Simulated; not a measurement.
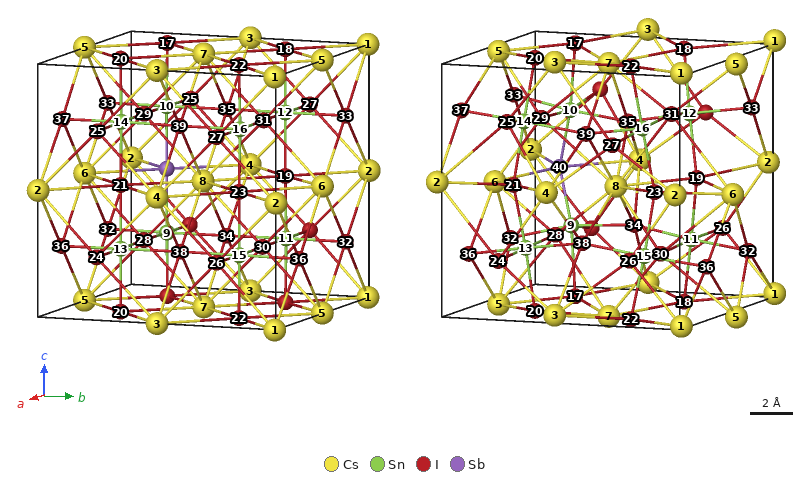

Two geometries of a defect cell of composition Cs8Sn8I23Sb (cell charge −1), drawn at one scale. One is the start of a relaxation, the other its converged end. A ball-and-stick model of the cell of the calculation, seen slightly off an axis.

Computed with an electronic-structure code, DFT, PBEsol, PAW, plane waves. Set-up: plane-wave cutoff 420 eV; k-point mesh 1 × 1 × 1; mesh shifted by (0.25, 0.25, 0.25); collinear spin; atoms relaxed in a fixed cell; force threshold 0.03 eV/Å; at most 80 steps.

Q: Which one is relaxed?

A: The right one is the relaxed one. The largest move is that of Cs4, 0.75 Å roughly along [0 −3 1]. By element the largest moves are Cs 0.75 Å, Sb 0.72 Å, I 0.64 Å, Sn 0.36 Å. The cell stays as it was. Among the contacts that change: Cs4–I23 4.327 → 5.489 Å, Cs4–I19 4.346 → 5.448 Å, Cs7–I38 4.345 → 5.411 Å, Cs5–I22 4.370 → 5.389 Å. Among the angles between lasting bonds that change: Sn9–Sb40–Sn10 178.7° → 150.5°, Cs4–I38–Sn15 90.2° → 112.4°, Sn14–I39–Sn16 178.8° → 157.5°. After 23 geometry steps the energy has fallen by 0.617 eV per cell of the calculation. The largest force component goes from 0.91 to 0.025 eV/Å. The forces were under the threshold at step 6 (counted from 0), but the run went on from there. Cost: 30 s on 1 × NVIDIA GB200 with 8 threads of Arm Neoverse-V2, peak memory 2.4 GiB.

Limits of the set-up: the cell is charged, on a uniform background, and energies carry no finite-size correction.
